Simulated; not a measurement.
# Rb: one candidate structure, part 2 of 3

Where does Rb go from the start given, black phosphorus type (Cmce, No. 64)?

DFT r2SCAN, scalar-relativistic, plane waves, PAW.

### 3 A loose first relaxation

input.yaml reads:

```yaml
crystal:
  lattice:
    - [2.8225851226, -8.9538198753, 0.0]
    - [2.8225851226, 8.9538198753, 0.0]
    - [0.0, 0.0, 7.4700440103]
  atoms:
    - { symbol: Rb, position: [0.098, 0.902, 0.91] }
    - { symbol: Rb, position: [0.598, 0.402, 0.59] }
    - { symbol: Rb, position: [0.902, 0.098, 0.09] }
    - { symbol: Rb, position: [0.402, 0.598, 0.41] }
basis:
  ecutwfc: 500
kpoints:
  mp_grid: { grid: [4, 4, 4] }
hamiltonian:
  xc: r2scan
scf:
  occupations: { method: gaussian, width: 0.1 }
  lower_state_search: "off"
output:
  forces: true
  stress: true
  eigenvalues: true
relax:
  adjacent_minimum: "off"
  f_tol: 0.04
  max_steps: 70
  cell: { stress_tol: 0.4 }
```

The program printed:

```text
Warning: RAYON_NUM_THREADS=1 ignored (pool sized by the plan → 1); use --threads N
Engine: dft, x86_64-unknown-linux-gnu
Pseudopotentials: kind: paw
Pseudopotential: Rb, paw, valence charge 9, recommended cutoff 500 eV (meta_gga), Rb.paw
Functional definition: r2SCAN
  parameter k0 = 0.174
  parameter k1 = 0.065
  parameter a1 = 4.9479
  exchange = r2scan_x(k0 = k0, k1 = k1, a1 = a1)
  correlation = r2scan_c
Crystal: 4 atoms, lattice volume = 377.580 Å³
Basis set: ecut = 500 eV, 9585 PW (Γ), exchange–correlation on 288×288×240 points (64 copies of the dense FFT grid, shifted against one another)
Bands: 22, of which v1, the nominal top of the filled ones, is band 18 counted from 1 (17 counted from 0)
Symmetry: 8 space group operations
Space group: Cmce (ITA 64), of the structure as read, at distance tolerance 7.2e-5 Å
k-points: 21 of 64
Non-local potential: Rb, projectors of the file, l = 0: 3, l = 1: 2, l = 2: 2
PAW form: soft (Blöchl's): semilocal exchange-correlation on the pseudo side does not see the compensation charge
PAW frozen core: Rb, regenerated for the run's functional (the file was generated under x = pbe(κ = 0.804, μ = 0.2195149727645171), c = pbe(β = 0.06672455060314922))
PAW one-centre angular grid: Rb, 302 points (default); XC on 160 Gauss nodes
Initial density: superposition of atomic densities (neutral atoms: chi_scale 0, normalization atom), corrected by the library's trained network
Initial wavefunctions: pseudopotential atomic-orbital guess
Functional: x = r2scan, c = r2scan; τ floored in thin density (d = 2e-4 eV/Å³)
SCF iter   1: F=-13110.532585 eV  HF=-13110.499445 eV  |F-HF|=3.31e-2  |Δ(HF+E_count)|=         —  Δρ=2.81e-3  dr2=5.89e-2  dr2_τ=3.02e-3  ethr=1.77e-3  ⟨swp⟩=9.4  Hψ=2605  notcnv=0
preconditioner: auto → Kerker (q_TF=auto, 1.844 Å⁻¹)  [metal: Δε(μ)=0.021 eV  Ē_g=1.667 eV  σ=0.100 eV  W_gap=0.12  n_scr=44 (ndim 8)  ℏωp=3.8 eV  f_vac=0.004  D(μ)=5.73/eV (n_scr^D=30)]
SCF iter   2: F=-13110.540330 eV  HF=-13110.536916 eV  |F-HF|=3.41e-3  |Δ(HF+E_count)|=   3.75e-2  Δρ=2.02e-3  dr2=5.17e-2  dr2_τ=3.73e-4  ethr=1.64e-4  ⟨swp⟩=2.3  Hψ=920  notcnv=0
SCF iter   3: F=-13110.549965 eV  HF=-13110.547854 eV  |F-HF|=2.11e-3  |Δ(HF+E_count)|=   1.09e-2  Δρ=8.83e-4  dr2=1.93e-2  dr2_τ=1.54e-4  ethr=1.44e-4  ⟨swp⟩=2.4  Hψ=758  notcnv=0
SCF iter   4: F=-13110.555267 eV  HF=-13110.555124 eV  |F-HF|=1.43e-4  |Δ(HF+E_count)|=   7.27e-3  Δρ=3.69e-4  dr2=4.50e-3  dr2_τ=9.03e-5  ethr=5.36e-5  ⟨swp⟩=2.9  Hψ=900  notcnv=0
SCF iter   5: F=-13110.556803 eV  HF=-13110.556687 eV  |F-HF|=1.16e-4  |Δ(HF+E_count)|=   1.56e-3  Δρ=1.97e-4  dr2=1.21e-3  dr2_τ=1.42e-5  ethr=1.25e-5  ⟨swp⟩=2.8  Hψ=835  notcnv=0
SCF iter   6: F=-13110.557371 eV  HF=-13110.557427 eV  |F-HF|=5.53e-5  |Δ(HF+E_count)|=   7.39e-4  Δρ=1.13e-4  dr2=3.35e-4  dr2_τ=1.98e-6  ethr=3.35e-6  ⟨swp⟩=2.9  Hψ=847  notcnv=0
SCF iter   7: F=-13110.557529 eV  HF=-13110.557524 eV  |F-HF|=5.24e-6  |Δ(HF+E_count)|=   9.76e-5  Δρ=3.43e-5  dr2=1.34e-5  dr2_τ=9.51e-7  ethr=9.29e-7  ⟨swp⟩=3.0  Hψ=900  notcnv=0
SCF iter   8: F=-13110.557511 eV  HF=-13110.557510 eV  |F-HF|=3.19e-7  |Δ(HF+E_count)|=   1.36e-5  Δρ=1.17e-5  dr2=2.98e-6  dr2_τ=1.25e-8  ethr=3.72e-8  ⟨swp⟩=3.0  Hψ=867  notcnv=0
SCF iter   9: F=-13110.557512 eV  HF=-13110.557511 eV  |F-HF|=1.09e-7  |Δ(HF+E_count)|=   9.64e-7  Δρ=5.02e-6  dr2=4.08e-7  dr2_τ=9.52e-9  ethr=8.29e-9  ⟨swp⟩=2.0  Hψ=772  notcnv=0
SCF iter  10: F=-13110.557512 eV  HF=-13110.557512 eV  |F-HF|=2.23e-8  |Δ(HF+E_count)|=   2.61e-7  Δρ=1.77e-6  dr2=5.78e-8  dr2_τ=3.68e-10  ethr=2.78e-10  ⟨swp⟩=10.2  Hψ=2603  notcnv=0
SCF 1 converged in 10 iterations: F = -13110.557512 eV  dr2 = 5.78e-8
relax step   1: F+E_penalty+E_count = -13110.55751173 eV  Δ(F+E_penalty+E_count) = +0.000e0 eV  max|allowed force component| = 5.101e-1 eV/Å  Δτ_max = 0.0000 Å  P = +0.621 GPa  Ω = 377.580 Å³  (10 SCF iters, dr2 threshold 1.00e-7 eV, accepted)
Crystal: 4 atoms, lattice volume = 365.255 Å³
Basis set: ecut = 500 eV, 9309 PW (Γ), exchange–correlation on 288×288×240 points (64 copies of the dense FFT grid, shifted against one another)
Initial density: handed on by an earlier stage of this run
Initial wavefunctions: those handed on with the density
iter 1 solved again at ethr=1.52e-4 eV; its pass at ethr=3.10e-3 eV (dr2=5.47e-2 eV) is discarded
SCF iter   1: F=-13110.827687 eV  HF=-13111.409372 eV  |F-HF|=5.82e-1  |Δ(HF+E_count)|=         —  Δρ=2.24e-3  dr2=5.64e-2  dr2_τ=1.97e0  ethr=1.52e-4  ⟨swp⟩=1.3  Hψ=3101  notcnv=0
preconditioner: auto → Kerker (q_TF=auto, 1.854 Å⁻¹)  [metal: Δε(μ)=0.065 eV  Ē_g=1.695 eV  σ=0.100 eV  W_gap=0.32  n_scr=44 (ndim 8)  ℏωp=3.9 eV  f_vac=0.000  D(μ)=5.39/eV (n_scr^D=26)]
SCF iter   2: F=-13110.967746 eV  HF=-13110.967982 eV  |F-HF|=2.36e-4  |Δ(HF+E_count)|=   4.41e-1  Δρ=1.53e-3  dr2=9.29e-3  dr2_τ=1.19e-3  ethr=1.52e-4  ⟨swp⟩=3.1  Hψ=1132  notcnv=0
SCF iter   3: F=-13110.969403 eV  HF=-13110.970400 eV  |F-HF|=9.97e-4  |Δ(HF+E_count)|=   2.42e-3  Δρ=8.41e-4  dr2=4.37e-3  dr2_τ=6.60e-5  ethr=2.58e-5  ⟨swp⟩=2.9  Hψ=852  notcnv=0
SCF iter   4: F=-13110.970225 eV  HF=-13110.970635 eV  |F-HF|=4.10e-4  |Δ(HF+E_count)|=   2.35e-4  Δρ=2.75e-4  dr2=1.05e-3  dr2_τ=2.21e-5  ethr=1.21e-5  ⟨swp⟩=2.0  Hψ=845  notcnv=0
SCF iter   5: F=-13110.970571 eV  HF=-13110.970696 eV  |F-HF|=1.25e-4  |Δ(HF+E_count)|=   6.05e-5  Δρ=1.43e-4  dr2=2.23e-4  dr2_τ=8.92e-6  ethr=2.93e-6  ⟨swp⟩=2.7  Hψ=795  notcnv=0
SCF iter   6: F=-13110.970646 eV  HF=-13110.970678 eV  |F-HF|=3.23e-5  |Δ(HF+E_count)|=   1.77e-5  Δρ=7.63e-5  dr2=7.26e-5  dr2_τ=1.80e-6  ethr=6.20e-7  ⟨swp⟩=1.5  Hψ=476  notcnv=0
SCF iter   7: F=-13110.970682 eV  HF=-13110.970684 eV  |F-HF|=2.07e-6  |Δ(HF+E_count)|=   5.95e-6  Δρ=3.02e-5  dr2=8.36e-6  dr2_τ=2.79e-7  ethr=2.02e-7  ⟨swp⟩=3.0  Hψ=768  notcnv=0
SCF iter   8: F=-13110.970685 eV  HF=-13110.970685 eV  |F-HF|=5.34e-7  |Δ(HF+E_count)|=   1.41e-6  Δρ=1.12e-5  dr2=1.49e-6  dr2_τ=2.21e-8  ethr=2.32e-8  ⟨swp⟩=3.0  Hψ=774  notcnv=0
SCF iter   9: F=-13110.970686 eV  HF=-13110.970686 eV  |F-HF|=6.65e-9  |Δ(HF+E_count)|=   4.80e-8  Δρ=2.50e-6  dr2=5.37e-8  dr2_τ=2.09e-9  ethr=1.11e-9  ⟨swp⟩=8.4  Hψ=2468  notcnv=0
SCF 2 converged in 9 iterations: F = -13110.970686 eV  dr2 = 5.37e-8
relax step   2: F+E_penalty+E_count = -13110.97068551 eV  Δ(F+E_penalty+E_count) = -4.132e-1 eV  max|allowed force component| = 4.544e-1 eV/Å  Δτ_max = 0.1904 Å  P = +0.469 GPa  Ω = 365.255 Å³  energy of the carried Pulay correction = +6.256e-4 eV  (9 SCF iters, dr2 threshold 4.00e-7 eV, accepted)
Crystal: 4 atoms, lattice volume = 366.955 Å³
Basis set: ecut = 500 eV, 9333 PW (Γ), exchange–correlation on 288×288×240 points (64 copies of the dense FFT grid, shifted against one another)
iter 1 solved again at ethr=1.19e-4 eV; its pass at ethr=3.10e-3 eV (dr2=4.28e-2 eV) is discarded
SCF iter   1: F=-13111.230711 eV  HF=-13111.411652 eV  |F-HF|=1.81e-1  |Δ(HF+E_count)|=         —  Δρ=2.45e-3  dr2=4.21e-2  dr2_τ=2.07e0  ethr=1.19e-4  ⟨swp⟩=1.2  Hψ=3114  notcnv=0
preconditioner: auto → Kerker (q_TF=auto, 1.853 Å⁻¹)  [metal: Δε(μ)=0.067 eV  Ē_g=1.705 eV  σ=0.100 eV  W_gap=0.35  n_scr=44 (ndim 8)  ℏωp=3.9 eV  f_vac=0.000  D(μ)=5.25/eV (n_scr^D=26)]
SCF iter   2: F=-13111.347721 eV  HF=-13111.350249 eV  |F-HF|=2.53e-3  |Δ(HF+E_count)|=   6.14e-2  Δρ=1.54e-3  dr2=1.21e-2  dr2_τ=1.34e-3  ethr=1.17e-4  ⟨swp⟩=3.1  Hψ=1134  notcnv=0
SCF iter   3: F=-13111.349588 eV  HF=-13111.351610 eV  |F-HF|=2.02e-3  |Δ(HF+E_count)|=   1.36e-3  Δρ=8.96e-4  dr2=6.32e-3  dr2_τ=7.49e-5  ethr=3.36e-5  ⟨swp⟩=1.7  Hψ=570  notcnv=0
SCF iter   4: F=-13111.350985 eV  HF=-13111.351210 eV  |F-HF|=2.25e-4  |Δ(HF+E_count)|=   4.00e-4  Δρ=2.85e-4  dr2=9.77e-4  dr2_τ=1.45e-5  ethr=1.76e-5  ⟨swp⟩=2.0  Hψ=843  notcnv=0
SCF iter   5: F=-13111.351234 eV  HF=-13111.351224 eV  |F-HF|=9.63e-6  |Δ(HF+E_count)|=   1.38e-5  Δρ=1.32e-4  dr2=6.87e-5  dr2_τ=9.72e-6  ethr=2.71e-6  ⟨swp⟩=3.0  Hψ=859  notcnv=0
SCF iter   6: F=-13111.351247 eV  HF=-13111.351243 eV  |F-HF|=4.00e-6  |Δ(HF+E_count)|=   1.92e-5  Δρ=4.48e-5  dr2=1.56e-5  dr2_τ=4.29e-7  ethr=1.91e-7  ⟨swp⟩=2.5  Hψ=742  notcnv=0
SCF iter   7: F=-13111.351253 eV  HF=-13111.351253 eV  |F-HF|=5.45e-7  |Δ(HF+E_count)|=   9.67e-6  Δρ=1.45e-5  dr2=2.14e-6  dr2_τ=4.77e-8  ethr=4.34e-8  ⟨swp⟩=2.1  Hψ=757  notcnv=0
SCF iter   8: F=-13111.351254 eV  HF=-13111.351254 eV  |F-HF|=3.35e-7  |Δ(HF+E_count)|=   1.25e-6  Δρ=4.96e-6  dr2=5.88e-7  dr2_τ=8.80e-9  ethr=5.94e-9  ⟨swp⟩=2.0  Hψ=768  notcnv=0
SCF iter   9: F=-13111.351254 eV  HF=-13111.351254 eV  |F-HF|=1.06e-7  |Δ(HF+E_count)|=   3.50e-8  Δρ=4.30e-6  dr2=1.88e-7  dr2_τ=5.10e-9  ethr=1.11e-9  ⟨swp⟩=7.3  Hψ=2373  notcnv=0
SCF 3 converged in 9 iterations: F = -13111.351254 eV  dr2 = 1.88e-7
relax step   3: F+E_penalty+E_count = -13111.35125393 eV  Δ(F+E_penalty+E_count) = -3.806e-1 eV  max|allowed force component| = 3.348e-1 eV/Å  Δτ_max = 0.1949 Å  P = +0.282 GPa  Ω = 366.955 Å³  energy of the carried Pulay correction = +5.380e-4 eV  (9 SCF iters, dr2 threshold 4.00e-7 eV, accepted)
[... 15 lines left out ...]
relax step   4: F+E_penalty+E_count = -13111.62106270 eV  Δ(F+E_penalty+E_count) = -2.698e-1 eV  max|allowed force component| = 2.045e-1 eV/Å  Δτ_max = 0.1994 Å  P = +0.150 GPa  Ω = 369.857 Å³  energy of the carried Pulay correction = +3.896e-4 eV  (10 SCF iters, dr2 threshold 4.00e-7 eV, accepted)
[... 15 lines left out ...]
relax step   5: F+E_penalty+E_count = -13111.76599831 eV  Δ(F+E_penalty+E_count) = -1.449e-1 eV  max|allowed force component| = 7.614e-2 eV/Å  Δτ_max = 0.1950 Å  P = +0.089 GPa  Ω = 372.496 Å³  energy of the carried Pulay correction = +2.556e-4 eV  (10 SCF iters, dr2 threshold 4.00e-7 eV, accepted)
[... 15 lines left out ...]
relax step   6: F+E_penalty+E_count = -13111.81212799 eV  Δ(F+E_penalty+E_count) = -4.613e-2 eV  max|allowed force component| = 6.977e-3 eV/Å  Δτ_max = 0.1361 Å  P = +0.048 GPa  Ω = 381.052 Å³  energy of the carried Pulay correction = -1.726e-4 eV  (10 SCF iters, dr2 threshold 3.62e-7 eV, accepted)
[... 15 lines left out ...]
relax step   7: F+E_penalty+E_count = -13111.82236304 eV  Δ(F+E_penalty+E_count) = -1.024e-2 eV  max|allowed force component| = 1.979e-2 eV/Å  Δτ_max = 0.0411 Å  P = -0.005 GPa  Ω = 390.268 Å³  energy of the carried Pulay correction = -6.231e-4 eV  (10 SCF iters, accepted)
[... 15 lines left out ...]
relax step   8: F+E_penalty+E_count = -13111.82837491 eV  Δ(F+E_penalty+E_count) = -6.012e-3 eV  max|allowed force component| = 2.302e-2 eV/Å  Δτ_max = 0.0106 Å  P = -0.047 GPa  Ω = 397.474 Å³  energy of the carried Pulay correction = -9.678e-4 eV  (10 SCF iters, accepted)
[... 22 lines left out ...]
relax step   9: F+E_penalty+E_count = -13111.83261090 eV  Δ(F+E_penalty+E_count) = -4.236e-3 eV  max|allowed force component| = 1.420e-2 eV/Å  Δτ_max = 0.0198 Å  P = -0.063 GPa  Ω = 398.884 Å³  energy of the carried Pulay correction = -1.035e-3 eV  (16 SCF iters, accepted)
Basis set: ecut = 500 eV, 10143 PW (Γ), exchange–correlation on 288×288×256 points (64 copies of the dense FFT grid, shifted against one another)
Initial wavefunctions: pseudopotential atomic-orbital guess (no wavefunctions were taken with the density)
iter 1 solved again at ethr=1.76e-6 eV; its pass at ethr=3.10e-3 eV (dr2=6.34e-4 eV) is discarded
SCF iter   1: F=-13111.833767 eV  HF=-13111.833730 eV  |F-HF|=3.70e-5  |Δ(HF+E_count)|=         —  Δρ=1.07e-4  dr2=5.24e-6  dr2_τ=3.33e-5  ethr=1.76e-6  ⟨swp⟩=3.2  Hψ=3790  notcnv=0
preconditioner: auto → Resta (q_TF=auto, 1.827 Å⁻¹)  ε∞=6.1  [insulator: Δε(μ)=0.106 eV  Ē_g=1.641 eV  σ=0.100 eV  W_gap=0.51  n_scr=44 (ndim 8)  ℏωp=3.7 eV  f_vac=0.000  D(μ)=3.87/eV (n_scr^D=12)  ε∞_Penn≈6.1]
SCF iter   2: F=-13111.833771 eV  HF=-13111.833764 eV  |F-HF|=6.96e-6  |Δ(HF+E_count)|=   3.38e-5  Δρ=5.61e-5  dr2=1.67e-6  dr2_τ=1.88e-6  ethr=1.45e-8  ⟨swp⟩=2.0  Hψ=936  notcnv=0
SCF iter   3: F=-13111.833869 eV  HF=-13111.833868 eV  |F-HF|=8.09e-8  |Δ(HF+E_count)|=   1.05e-4  Δρ=5.85e-6  dr2=1.27e-7  dr2_τ=1.32e-8  ethr=4.63e-9  ⟨swp⟩=2.0  Hψ=850  notcnv=0
SCF iter   4: F=-13111.833869 eV  HF=-13111.833869 eV  |F-HF|=5.89e-9  |Δ(HF+E_count)|=   1.11e-7  Δρ=1.10e-6  dr2=1.71e-8  dr2_τ=7.73e-10  ethr=3.53e-10  ⟨swp⟩=2.0  Hψ=754  notcnv=0
SCF iter   5: F=-13111.833869 eV  HF=-13111.833869 eV  |F-HF|=3.95e-9  |Δ(HF+E_count)|=   7.41e-9  Δρ=5.75e-7  dr2=5.41e-9  dr2_τ=1.44e-11  ethr=7.11e-12  ⟨swp⟩=7.0  Hψ=2129  notcnv=0
SCF iter   6: F=-13111.833869 eV  HF=-13111.833869 eV  |F-HF|=1.06e-9  |Δ(HF+E_count)|=   4.68e-9  Δρ=2.19e-7  dr2=3.77e-10  dr2_τ=1.02e-11  ethr=7.11e-12  ⟨swp⟩=5.2  Hψ=1826  notcnv=0
SCF 10 converged in 6 iterations: F = -13111.833869 eV  dr2 = 3.77e-10
relax step  10: F+E_penalty+E_count = -13111.83386858 eV  Δ(F+E_penalty+E_count) = -1.258e-3 eV  max|allowed force component| = 1.416e-2 eV/Å  Δτ_max = 0.0000 Å  P = -0.061 GPa  Ω = 398.884 Å³  stress off target by 1.16e-1 GPa  SCF on the basis re-selected at this cell (its energy is not comparable with the rows above)  (6 SCF iters)
basis re-selected at this cell: Δ(F+E_penalty+E_count) = -1.258e-3 eV, ΔP = +0.002 GPa vs the last step (what re-selecting the basis moved, of the pressure what is left beyond the Pulay correction that the steps carried, after the strain that the cell walked since its last selection, with what the two solves' SCF thresholds leave and, on support functions, any second-order correction that the steps lacked; it is no measure of the basis error at this ecutwfc). The dense FFT grid was sized anew with the basis: this SCF ran on 72×72×64 points, the steps before it on 72×72×60, so part of this shift can come from that change (see relax.cell in the input reference). This SCF's stress stands 1.16e-1 GPa from its target on what of the cell is left free (relax.cell.stress_tol is 4.00e-1 GPa) and its largest allowed force component is 1.42e-2 eV/Å (relax.f_tol is 4.00e-2 eV/Å): within both
SCF converged after 6 iterations
Free energy (F): -13111.833869 eV
Harris-Foulkes:  -13111.833869 eV  (|F-HF|=1.06e-9)
Internal energy: -13111.814513 eV  (E = F + TS)
E sigma→0 (E₀):  -13111.824191 eV
Entropy (-TS):   -0.019355 eV (-4.839 meV/atom)
Fermi energy:    1.653225 eV
--- Per-component energies (eV) ---
  E_band       = -514.895961
  E_kinetic    = 764.711153
  E_local      = -2931.885225  (includes V_loc(G=0)·N_el)
  E_nonlocal   = 689.829649
  E_hartree    = 836.943863
  E_xc         = -491.763946
  E_vxc        = -594.599239  (∫ρ·V_xc dr)
  E_paw        = -10539.248233  (= ΣΔE_a)
  E_vpaw       = -150.041641  (= ΣTr[D̂ρ^β])
  E_aug_tail   = -0.000002  (compensation charges beyond the density's cutoff)
  E_vtau       = 33.201266  (kinetic-family band-sum trace: ∫τ·v_τ [+ j·A + Jᵃ·Aᵃ] dr)
  E_ewald      = -1439.814064
  E_core_change = -0.587710  (= ΣΔE_core)
  E_smearing   = -0.019355  (= −TS)
  E_closure    = -0.000000  (closes the sum)
  Σ components = -13111.833869   (vs F -13111.833869, Δ=0.00e0)
--- Forces (eV/Å), atoms counted from 1 ---
  atom   1  Rb    -0.00000000     0.01370134    -0.01416074
  atom   2  Rb    -0.00000000     0.01370134     0.01416074
  atom   3  Rb     0.00000000    -0.01370134     0.01416074
  atom   4  Rb     0.00000000    -0.01370134    -0.01416074
  max |Σ_I F_I| component: 1.73e-18 eV/Å
--- Stress (GPa, compression-positive) ---
       -0.116129       0.000000       0.000000
        0.000000      -0.039385       0.000000
        0.000000       0.000000      -0.028404
  P = ⅓ Tr σ = -0.0613 GPa (-0.613 kbar)
--- Band table (eV; the first three rows and the last of 21) ---
  k-point 0: bands = ["-28.5716", "-28.5682", "-28.5673", "-28.5644", "-12.1502", "-12.1317", "-12.1286", "-12.1086", "-12.0842", "-12.0729", "-12.0584", "-12.0490", "-12.0483", "-12.0480", "-12.0430", "-12.0426", "-0.3348", "1.8624", "1.9871", "2.0797", "2.2525", "2.8760"]
  k-point 1: bands = ["-28.5711", "-28.5687", "-28.5669", "-28.5648", "-12.1476", "-12.1347", "-12.1169", "-12.0992", "-12.0805", "-12.0694", "-12.0621", "-12.0607", "-12.0529", "-12.0519", "-12.0467", "-12.0437", "-0.1568", "1.1430", "2.0530", "2.1510", "2.6671", "3.1668"]
  k-point 2: bands = ["-28.5699", "-28.5699", "-28.5658", "-28.5658", "-12.1412", "-12.1412", "-12.0894", "-12.0894", "-12.0757", "-12.0757", "-12.0715", "-12.0715", "-12.0605", "-12.0605", "-12.0453", "-12.0453", "0.3564", "0.3564", "2.3612", "2.3612", "2.5746", "2.5746"]
  k-point 20: bands = ["-28.5680", "-28.5680", "-28.5677", "-28.5677", "-12.0992", "-12.0992", "-12.0915", "-12.0915", "-12.0832", "-12.0832", "-12.0786", "-12.0786", "-12.0767", "-12.0767", "-12.0552", "-12.0552", "0.8682", "0.8682", "1.0306", "1.0306", "3.7927", "3.7927"]
--- Relaxed structure (9 steps of the walk, 9 accepted, 1 SCFs on fresh bases) ---
  F+E_penalty+E_count = -13111.83386858 eV   max|allowed force component| = 1.416e-2 eV/Å   (the final SCF, on the basis selected at the relaxed cell)
  cell:  # Å, volume = 398.8837 Å³
    - [2.7530442381733113, -8.699022398658899, 0.0]
    - [2.7530442381733113, 8.699022398658899, 0.0]
    - [0.0, 0.0, 8.327845856272596]
  atoms:
    - { symbol: Rb, position: [0.13363213852255534, 0.8663678614774448, 1.002618533730239] }
    - { symbol: Rb, position: [0.6336321385225552, 0.3663678614774448, 0.49738146626976093] }
    - { symbol: Rb, position: [0.8663678614774448, 0.13363213852255534, -0.0026185337302389875] }
    - { symbol: Rb, position: [0.3663678614774448, 0.6336321385225552, 0.502618533730239] }
```

Wall time 8.9 min (1 thread of an x86-64 CPU, shared host); peak memory 2.2 GiB.

Step by step:

| step | energy from step 1 (eV/cell) | largest force component (eV/Å) | pressure (GPa) | volume (Å³) |
| --- | --- | --- | --- | --- |
| 1 | 0.0000 | 0.5101 | 0.62 | 377.58 |
| 2 | -0.4132 | 0.4544 | 0.47 | 365.26 |
| 3 | -0.7937 | 0.3348 | 0.28 | 366.96 |
| 4 | -1.0636 | 0.2045 | 0.15 | 369.86 |
| 5 | -1.2085 | 0.0761 | 0.09 | 372.50 |
| 6 | -1.2546 | 0.0070 | 0.05 | 381.05 |
| 7 | -1.2649 | 0.0198 | -0.01 | 390.27 |
| 8 | -1.2709 | 0.0230 | -0.05 | 397.47 |
| 9 | -1.2751 | 0.0142 | -0.06 | 398.88 |
| 10 | -1.2764 | 0.0142 | -0.06 | 398.88 |

Step 1 is the start. Step 10 repeats the geometry before it on a plane-wave basis chosen anew for that cell, so its energy need not be comparable with the rows above.

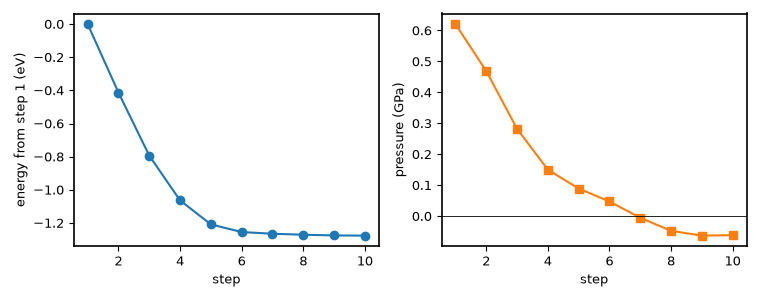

Energy and pressure along the relaxation.

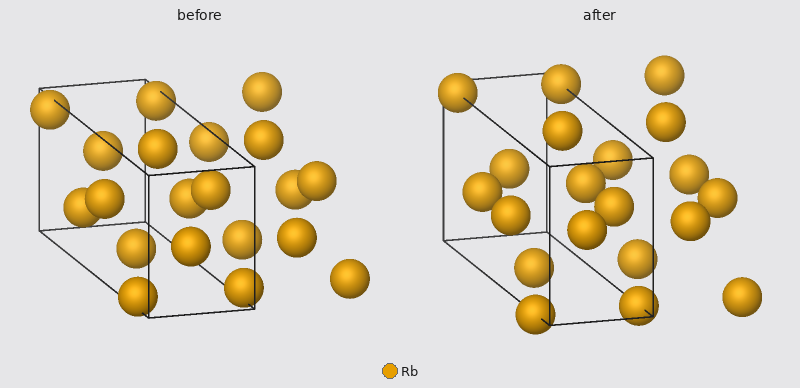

Before and after, at one scale.

Lengths and angles in the start's conventional setting:

|  | before | after | change |
| --- | --- | --- | --- |
| a (Å) | 5.645 | 5.506 | -2.5 % |
| b (Å) | 17.908 | 17.398 | -2.8 % |
| c (Å) | 7.470 | 8.328 | +11.5 % |
| volume (Å³/atom) | 94.39 | 99.72 | +5.6 % |
| shortest distance (Å) | 3.699 | 4.650 | +25.7 % |
| space group (0.01 Å) | Cmce | Cmce | same |

The run keeps the 8 symmetry operations of the start, so it could not have lowered the symmetry.

(Continued in part 3 of 3.)
